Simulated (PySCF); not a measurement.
# doublet C3HN−: levels of theory compared

Aim: a comparison of 6 runs (U-r2SCAN/def2-SVPD, U-wB97M-V/def2-SVPD, UBHLYP/def2-SVPD, UCAM-B3LYP/def2-SVPD, UM06-2X/def2-SVPD, UPBE0/def2-SVPD) of doublet C3HN−. 

The calculation is run with PySCF 2.14.0.

3 further runs of the same task are left out: 3 set aside as unsound or not needed.

## Step 1: The structure to begin with

C3HN−: 5 atoms, total charge -1, spin state doublet. As SMILES of the parent species, `C#CC#N`. The shape is that of a PBE0-D4/def2-TZVP optimisation. That shape belongs to the parent species and isn't relaxed for this state.

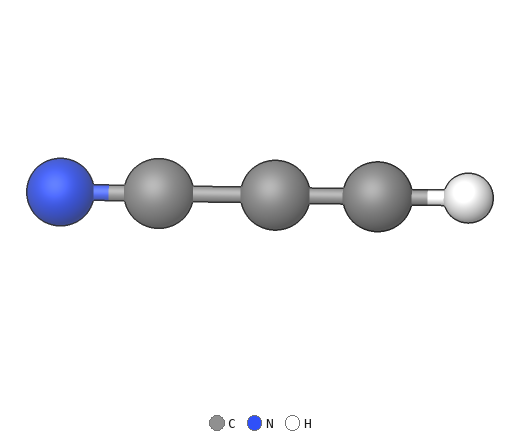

The structure, seen from a chosen angle (carbon grey, nitrogen blue, hydrogen white).

## Step 2: The energy at U-r2SCAN/def2-SVPD (run 1)

Contents of geometry.xyz:

```xyz
5

C     -0.137800     1.253000     0.148800
C     -0.000300     0.068900     0.002100
C      0.157500    -1.280600    -0.165000
N      0.291100    -2.418400    -0.305600
H     -0.260600     2.303500     0.278300
```

Contents of input.py:

```python
from pyscf import gto, dft

mol = gto.M(
    atom='geometry.xyz',
    verbose=4,
    charge=-1,
    spin=1,
    basis='def2-svpd',
    max_memory=1860,
)

mf = dft.UKS(mol, xc='r2scan')
mf.conv_tol = 1e-10
mf.grids.level = 5
mf.kernel()
if not mf.converged:
    mf = mf.newton().run(mf.mo_coeff, mf.mo_occ)

etot = mf.e_tot
print('E = %.10f Eh' % etot)
```

Command:

```sh
$ OMP_NUM_THREADS=1 python input.py
```

Output:

```text
PySCF version 2.14.0

[INPUT] num. atoms = 5
[INPUT] num. electrons = 27
[INPUT] charge = -1
[INPUT] spin (= nelec alpha-beta = 2S) = 1
[INPUT] symmetry False subgroup None
[INPUT] Mole.unit = angstrom
[INPUT] Symbol           X                Y                Z      unit          X                Y                Z       unit  Magmom
[INPUT]  1 C     -0.137800000000   1.253000000000   0.148800000000 AA   -0.260404259965   2.367826834080   0.281191247335 Bohr   0.0
[INPUT]  2 C     -0.000300000000   0.068900000000   0.002100000000 AA   -0.000566917837   0.130202129983   0.003968424862 Bohr   0.0
[INPUT]  3 C      0.157500000000  -1.280600000000  -0.165000000000 AA    0.297631864619  -2.419983275118  -0.311804810553 Bohr   0.0
[INPUT]  4 N      0.291100000000  -2.418400000000  -0.305600000000 AA    0.550099274861  -4.570113659648  -0.577500303667 Bohr   0.0
[INPUT]  5 H     -0.260600000000   2.303500000000   0.278300000000 AA   -0.492462628062   4.352984127936   0.525910780466 Bohr   0.0

[... 42 lines left out ...]
[... the frontier-level lines of each cycle are left out ...]
[... 76 lines left out ...]
converged SCF energy = -169.325353056711  <S^2> = 0.75558098  2S+1 = 2.0055732
E = -169.3253530567 Eh
```

Run time: 78 s. Hardware: 1 thread of Arm Neoverse V1, shared host; peak memory 0.49 GiB.

## Step 3: A single-point energy at U-wB97M-V/def2-SVPD (run 2)

Contents of run.py:

```python
from pyscf import gto, dft

molecule = gto.M(
    atom='''
C       -0.137800       1.253000       0.148800
C       -0.000300       0.068900       0.002100
C        0.157500      -1.280600      -0.165000
N        0.291100      -2.418400      -0.305600
H       -0.260600       2.303500       0.278300
''',
    verbose=3,
    charge=-1,
    basis='def2-svpd',
    spin=1,
    max_memory=1860,
)

mf = dft.UKS(molecule, xc='wb97m-v')
mf.grids.level = 5
mf.conv_tol = 1e-10
mf.nlcgrids.level = 1
mf.kernel()
if not mf.converged:
    mf = mf.newton().run(mf.mo_coeff, mf.mo_occ)

e_tot = mf.e_tot
print('Final energy', e_tot)
```

Command:

```sh
$ OMP_NUM_THREADS=1 python run.py
```

Output:

```text
WARN: HOMO -0.0495303465854864 >= LUMO -0.0495303465854871

converged SCF energy = -169.365276006164  <S^2> = 0.75933937  2S+1 = 2.0093177
Final energy -169.36527600616438
```

Wall time 1.9 min (1 thread of Arm Neoverse V1, shared host); peak memory 0.49 GiB.

## Step 4: The energy at UBHLYP/def2-SVPD (run 3)

Contents of input.py:

```python
from pyscf import gto, dft

mol = gto.M(
    atom='''
C     -0.260404     2.367827     0.281191
C     -0.000567     0.130202     0.003968
C      0.297632    -2.419983    -0.311805
N      0.550099    -4.570114    -0.577500
H     -0.492463     4.352984     0.525911
''',
    verbose=3,
    max_memory=1860,
    unit='bohr',
    charge=-1,
    basis='def2-svpd',
    spin=1,
)

ks = dft.UKS(mol, xc='bhandhlyp')
ks.conv_tol = 1e-10
ks.grids.level = 5
ks.kernel()
if not ks.converged:
    ks = ks.newton().run(ks.mo_coeff, ks.mo_occ)

etot = ks.e_tot
print('E(%s) = %.9f' % ('BHLYP', etot))
```

Command:

```sh
$ OMP_NUM_THREADS=1 python input.py
```

Output:

```text
WARN: HOMO -0.0718701295601004 >= LUMO -0.0718701295601008

converged SCF energy = -169.31889763259  <S^2> = 0.76493122  2S+1 = 2.0148759
E(BHLYP) = -169.318897633
```

It took 32 s on 1 thread of Arm Neoverse V1, shared host; peak memory 0.44 GiB.

Runs 4 to 5 aren't shown in full; the table further down has their settings and results.

## Step 5: The energy at UPBE0/def2-SVPD (run 6)

Contents of start.xyz:

```xyz
5
C3HN
C     -0.137800     1.253000     0.148800
C     -0.000300     0.068900     0.002100
C      0.157500    -1.280600    -0.165000
N      0.291100    -2.418400    -0.305600
H     -0.260600     2.303500     0.278300
```

Contents of job.py:

```python
from pyscf import gto, dft

mol = gto.M(
    atom='start.xyz',
    max_memory=1860,
    basis='def2-svpd',
    charge=-1,
    spin=1,
    verbose=4,
)

calc0 = dft.UKS(mol, xc='pbe0')
calc0.grids.level = 5
calc0.conv_tol = 1e-10
calc0.kernel()
if not calc0.converged:
    calc0 = calc0.newton().run(calc0.mo_coeff, calc0.mo_occ)

energy = calc0.e_tot
print('Final energy', energy)
```

Command:

```sh
$ OMP_NUM_THREADS=1 python job.py
```

Output:

```text
PySCF version 2.14.0

[INPUT] num. atoms = 5
[INPUT] num. electrons = 27
[INPUT] charge = -1
[INPUT] spin (= nelec alpha-beta = 2S) = 1
[INPUT] symmetry False subgroup None
[INPUT] Mole.unit = angstrom
[INPUT] Symbol           X                Y                Z      unit          X                Y                Z       unit  Magmom
[INPUT]  1 C     -0.137800000000   1.253000000000   0.148800000000 AA   -0.260404259965   2.367826834080   0.281191247335 Bohr   0.0
[INPUT]  2 C     -0.000300000000   0.068900000000   0.002100000000 AA   -0.000566917837   0.130202129983   0.003968424862 Bohr   0.0
[INPUT]  3 C      0.157500000000  -1.280600000000  -0.165000000000 AA    0.297631864619  -2.419983275118  -0.311804810553 Bohr   0.0
[INPUT]  4 N      0.291100000000  -2.418400000000  -0.305600000000 AA    0.550099274861  -4.570113659648  -0.577500303667 Bohr   0.0
[INPUT]  5 H     -0.260600000000   2.303500000000   0.278300000000 AA   -0.492462628062   4.352984127936   0.525910780466 Bohr   0.0

[... 38 lines left out ...]
[... the frontier-level lines of each cycle are left out ...]
[... 3 lines left out ...]
[... 58 lines left out ...]
converged SCF energy = -169.221765144554  <S^2> = 0.75693174  2S+1 = 2.0069198
Final energy -169.2217651445544
```

It took 27 s on 1 thread of Arm Neoverse V1, shared host; peak memory 0.44 GiB.

## Step 6: All runs side by side

| run | level | nlc grid | energy (Eh) | HOMO energy (eV) | LUMO energy (eV) | ⟨S²⟩ | wall time |
| --- | --- | --- | --- | --- | --- | --- | --- |
| 1 | U-r2SCAN/def2-SVPD | – | -169.325353 | 3.52 | 4.05 | 0.756 | 78 s |
| 2 | U-wB97M-V/def2-SVPD | 1 | -169.365276 | 0.92 | 5.66 | 0.759 | 1.9 min |
| 3 | UBHLYP/def2-SVPD | – | -169.318898 | 1.91 | 5.34 | 0.765 | 32 s |
| 4 | UCAM-B3LYP/def2-SVPD | – | -169.338844 | 1.61 | 5.51 | 0.760 | 38 s |
| 5 | UM06-2X/def2-SVPD | – | -169.354638 | 1.99 | 4.84 | 0.759 | 68 s |
| 6 | UPBE0/def2-SVPD | – | -169.221765 | 2.76 | 4.84 | 0.757 | 27 s |

## Step 7: Results

| quantity | value |
| --- | --- |
| run 6: total energy | -169.22177 Eh |
| run 6: HOMO energy (highest over α and β) | 2.76 eV |
| run 6: LUMO energy (lowest over α and β) | 4.84 eV |
| run 6: ⟨S²⟩ | 0.757 |

**Reading.** Totals of different functionals can't be ranked against each other. In runs 1, 2, 3, 4, 5, 6 the HOMO lies above zero, so the outermost electron may be held by the basis alone. All runs together took 5.9 min, the longest 1.9 min.
